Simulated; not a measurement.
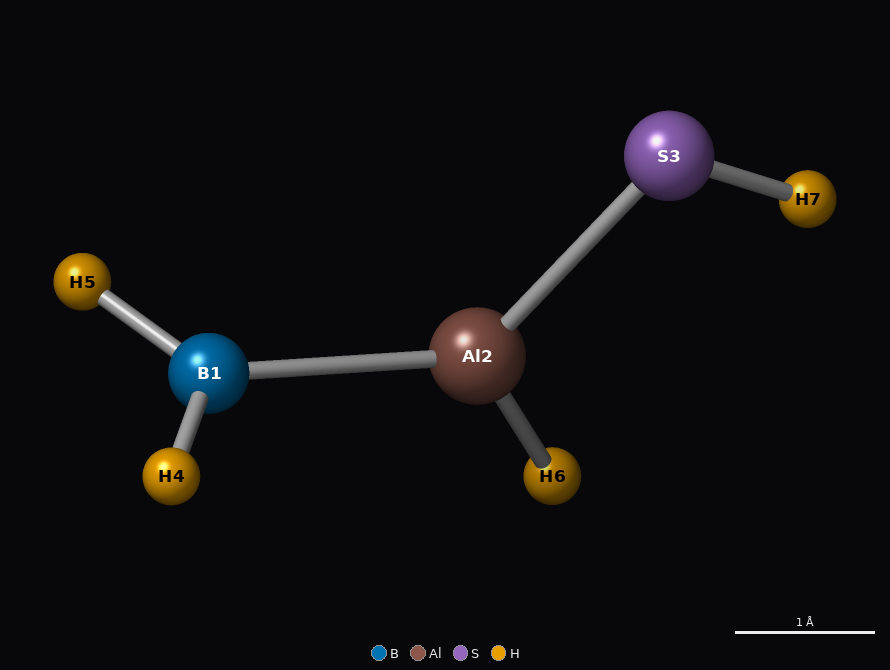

The atoms are numbered. Computed geometry: PBE0-D4/def2-TZVP optimisation. No frequency run is at hand to confirm it as a minimum.

What are the angles Al2–B1–H4, H4–B1–H5, B1–Al2–S3, B1–Al2–H6, S3–Al2–H6, Al2–S3–H7?

```
    angle  degrees
Al2–B1–H4    122.5
 H4–B1–H5    114.9
B1–Al2–S3    117.7
B1–Al2–H6    125.5
S3–Al2–H6    116.8
Al2–S3–H7     94.0
```

Cost: the PBE0-D4/def2-TZVP run behind this (7 atoms in its input) took 12 s of wall time on 2 threads of Arm Neoverse V2. The host was shared, and the program was a development build.
